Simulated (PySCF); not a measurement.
Geometry relaxation of C$_{5}$H$_{3}$F$_{3}$

System: C$_{5}$H$_{3}$F$_{3}$.
Method: PBE0-D3(BJ)/def2-SVP geometry optimisation, gas phase (PySCF 2.14.0).

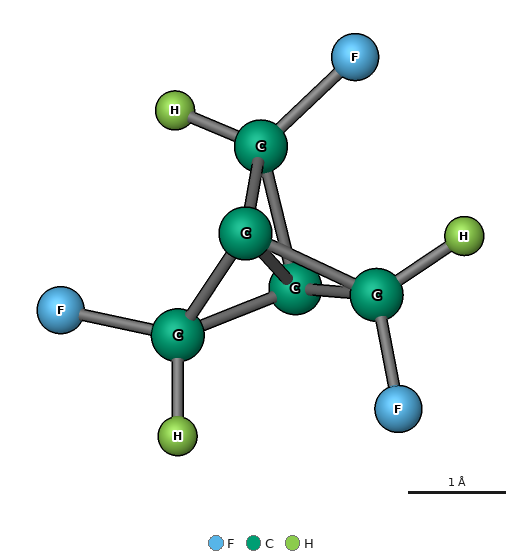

Fig. 1: The starting structure (ball-and-stick view, seen at a tilt). Bond lengths as drawn: C–C 1.48 to 1.64 Å, C–F 1.32 to 1.36 Å and C–H 1.08 to 1.11 Å.

## The input
```
{"job": {"xc": "PBE0", "basis": "def2-SVP", "d3": "d3bj", "grid": 1, "shake": 0.01, "kind": "geom"}, "charge": 0, "multiplicity": 1}
F     -0.635450     1.551450     1.562280
C      0.237210     0.746860     0.995810
C     -0.252690    -0.598860     0.493780
C     -1.123910     0.004420    -0.538370
F     -1.508700    -0.759650    -1.599540
C      0.229580     0.600930    -0.509150
C      0.925420    -0.755210    -0.469940
F      2.178270    -0.817290     0.018070
H      1.191760     0.823610     1.534820
H     -1.998170     0.604680    -0.197150
H      0.794780    -1.426780    -1.306280
```

The first line tells a small driver script what to run in PySCF; the rest is the geometry in Å.

Run on 1 CPU thread, shared host.

Launch command:
```bash
OMP_NUM_THREADS=1 python <driver script> task.json out
```

## Log
```
step   0  E = -490.84203584  max force = 0.050293
step   1  E = -490.83685882  max force = 0.028537
step   2  E = -490.84387599  max force = 0.010832
step   3  E = -490.84610451  max force = 0.005222
step   4  E = -490.84626587  max force = 0.002828
step   5  E = -490.84633218  max force = 0.000600
step   6  E = -490.84633756  max force = 0.000360
optimisation converged
```

## Trajectory as extended XYZ (Å, eV, eV/Å), 7 frames, from step=0 to step=6
```
11
Properties=species:S:1:pos:R:3:forces:R:3 step=0 energy=-13356.49211
F    -0.6354    1.5514    1.5623   -1.0383   0.7935   0.3468
C     0.2372    0.7469    0.9958    0.6896  -0.3991   0.0632
C    -0.2527   -0.5989    0.4938    1.4771   0.2079  -0.0644
C    -1.1239    0.0044   -0.5384   -2.5862   0.0030  -0.8280
F    -1.5087   -0.7597   -1.5995    0.5122   0.3154   0.4267
C     0.2296    0.6009   -0.5091    0.7282  -0.6771   0.3910
C     0.9254   -0.7552   -0.4699   -0.0277   0.4434   0.5091
F     2.1783   -0.8173    0.0181   -0.3703   0.0760   0.0358
H     1.1918    0.8236    1.5348    0.0494  -0.3691  -0.3952
H    -1.9982    0.6047   -0.1971    0.7107  -0.1998  -0.0932
H     0.7948   -1.4268   -1.3063   -0.1448  -0.1942  -0.3917
11
Properties=species:S:1:pos:R:3:forces:R:3 step=1 energy=-13356.35124
F    -1.7836   -0.3402    1.4902    0.1486  -0.3883  -0.6188
C    -0.5350   -0.5533    1.0270    0.0017   0.1848   0.0121
C    -0.1751   -0.6425   -0.4669   -0.2980   0.0845   0.5329
C    -0.7186    0.6933   -0.8338    0.4459   0.5159   1.4674
F    -0.1397    1.4259   -1.7780   -0.0647  -0.0812  -1.0786
C     0.1549    0.6475    0.4505   -0.1564  -0.4601  -0.4506
C     1.2451   -0.1421   -0.2203   -0.8783  -0.6586  -0.0754
F     2.0373   -0.8834    0.5522    0.2778  -0.1522   0.1801
H     0.0122   -1.2745    1.6469    0.0056   0.3186   0.0563
H    -1.7954    0.8783   -0.7473    0.1146  -0.0408   0.1131
H     1.7239    0.1673   -1.1365    0.4032   0.6774  -0.1386
11
Properties=species:S:1:pos:R:3:forces:R:3 step=2 energy=-13356.54219
F    -1.8071   -0.3650    1.4206    0.0380  -0.1565  -0.2366
C    -0.5362   -0.5440    1.0281   -0.1131  -0.0662  -0.1625
C    -0.1851   -0.6366   -0.4510    0.0502  -0.0725   0.3033
C    -0.7078    0.7114   -0.8058    0.4317   0.4046   0.5570
F    -0.1751    1.3704   -1.8453   -0.1344  -0.1949  -0.1569
C     0.1756    0.6421    0.4554   -0.1441   0.0284  -0.4440
C     1.2449   -0.1617   -0.2222   -0.3454  -0.3654  -0.2740
F     2.0449   -0.9129    0.5435    0.0442  -0.0281  -0.0003
H     0.0033   -1.2496    1.6637    0.0568   0.1780   0.1560
H    -1.7757    0.9083   -0.6850    0.0232   0.0083   0.0831
H     1.7444    0.2140   -1.1180    0.0929   0.2643   0.1749
11
Properties=species:S:1:pos:R:3:forces:R:3 step=3 energy=-13356.60283
F    -1.8286   -0.3966    1.3478   -0.0718   0.0259   0.0591
C    -0.5395   -0.5416    1.0198    0.0114  -0.2291  -0.0515
C    -0.1866   -0.6408   -0.4442    0.1962  -0.1502   0.0967
C    -0.6963    0.7208   -0.7819    0.0428   0.2685  -0.0123
F    -0.2079    1.3248   -1.8756   -0.0070   0.0226   0.0457
C     0.1896    0.6370    0.4475   -0.1427   0.2079  -0.1314
C     1.2418   -0.1804   -0.2354    0.0240  -0.1628  -0.0982
F     2.0466   -0.9412    0.5191   -0.0158   0.0078  -0.0076
H     0.0025   -1.2009    1.7008   -0.0038   0.0391   0.0695
H    -1.7551    0.9343   -0.6230   -0.0191  -0.0239   0.0022
H     1.7595    0.2610   -1.0909   -0.0141  -0.0058   0.0278
11
Properties=species:S:1:pos:R:3:forces:R:3 step=4 energy=-13356.60722
F    -1.8304   -0.4023    1.3471   -0.0319   0.0116   0.0182
C    -0.5402   -0.5460    1.0184    0.0153  -0.0776  -0.0595
C    -0.1838   -0.6433   -0.4454    0.1004  -0.0806   0.0658
C    -0.6953    0.7251   -0.7828    0.0308   0.1454   0.0239
F    -0.2098    1.3329   -1.8754    0.0051  -0.0060   0.0581
C     0.1873    0.6375    0.4435   -0.0825   0.1139  -0.0656
C     1.2419   -0.1851   -0.2383    0.0014  -0.0893  -0.0456
F     2.0459   -0.9448    0.5181   -0.0146   0.0140  -0.0016
H     0.0039   -1.1913    1.7117   -0.0019   0.0116   0.0127
H    -1.7553    0.9338   -0.6230   -0.0098  -0.0277  -0.0067
H     1.7619    0.2600   -1.0899   -0.0123  -0.0154   0.0004
11
Properties=species:S:1:pos:R:3:forces:R:3 step=5 energy=-13356.60902
F    -1.8318   -0.4060    1.3446   -0.0019  -0.0010  -0.0072
C    -0.5404   -0.5481    1.0163    0.0011   0.0085  -0.0160
C    -0.1808   -0.6452   -0.4449    0.0040  -0.0194   0.0180
C    -0.6943    0.7294   -0.7812    0.0086   0.0288   0.0309
F    -0.2084    1.3406   -1.8701    0.0099   0.0022   0.0078
C     0.1852    0.6397    0.4406   -0.0146   0.0182  -0.0032
C     1.2414   -0.1891   -0.2409   -0.0002  -0.0128  -0.0095
F     2.0452   -0.9446    0.5191   -0.0022   0.0036   0.0042
H     0.0051   -1.1837    1.7174    0.0009  -0.0083  -0.0078
H    -1.7565    0.9293   -0.6236   -0.0027  -0.0113  -0.0114
H     1.7612    0.2540   -1.0932   -0.0029  -0.0086  -0.0057
11
Properties=species:S:1:pos:R:3:forces:R:3 step=6 energy=-13356.60917
F    -1.8320   -0.4064    1.3444    0.0013  -0.0010  -0.0071
C    -0.5403   -0.5480    1.0162   -0.0039   0.0067  -0.0032
C    -0.1806   -0.6452   -0.4440   -0.0047  -0.0047   0.0017
C    -0.6939    0.7307   -0.7802    0.0020   0.0032   0.0185
F    -0.2070    1.3421   -1.8684    0.0078   0.0058  -0.0017
C     0.1849    0.6407    0.4406   -0.0004  -0.0006   0.0012
C     1.2411   -0.1896   -0.2413   -0.0014   0.0004  -0.0001
F     2.0455   -0.9430    0.5199   -0.0009  -0.0036   0.0031
H     0.0053   -1.1839    1.7171    0.0004  -0.0030  -0.0043
H    -1.7570    0.9277   -0.6251   -0.0003  -0.0019  -0.0061
H     1.7600    0.2513   -1.0953    0.0002  -0.0014  -0.0022
```

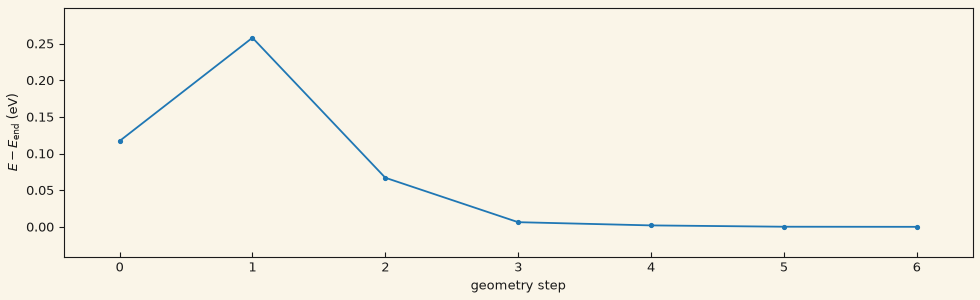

Fig. 2: Progress of the relaxation, step by step (steps are counted from 0).

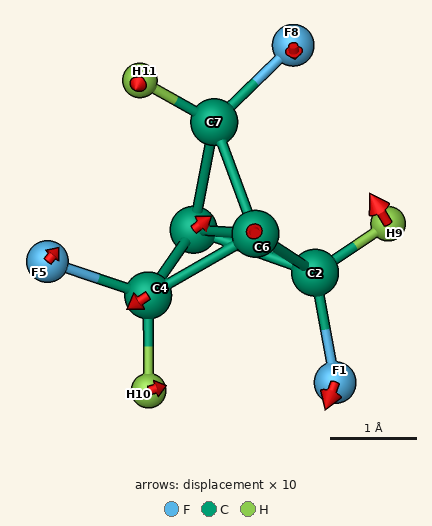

Fig. 3: The starting structure with the displacements as red arrows, magnified 10 times (ball-and-stick view, seen at a tilt). The two geometries are laid on each other by the best rigid fit. H9 moves most after the best rigid fit: 0.045 Å. Largest moves by element: H 0.045 Å, F 0.037 Å, C 0.031 Å. Among the contacts that change: C3–C6 1.636 → 1.603 Å, C3–C4 1.479 → 1.507 Å, F1–C2 1.315 → 1.340 Å, C3–C7 1.530 → 1.507 Å. Among the angles that change: F1–C2–H9 108.8° → 112.7°, C3–C4–C6 67.2° → 64.3°, C3–C2–H9 120.3° → 117.7°. After 6 geometry steps the energy has fallen by 0.117 eV. Largest force component: 2.6 eV/Å at the start, 0.018 eV/Å at the end. (Atoms are counted from 1 in the order of the input.)

## Key numbers

| quantity | value |
| --- | --- |
| outcome | converged |
| total energy | −490.846338 hartree |
| dipole moment | 0.00 D |
| point group | C3h |
| wall time | 46 s |
| peak memory | 0.5 GiB |

Hardware: one thread of Arm Neoverse V1. The machine was shared with other jobs.
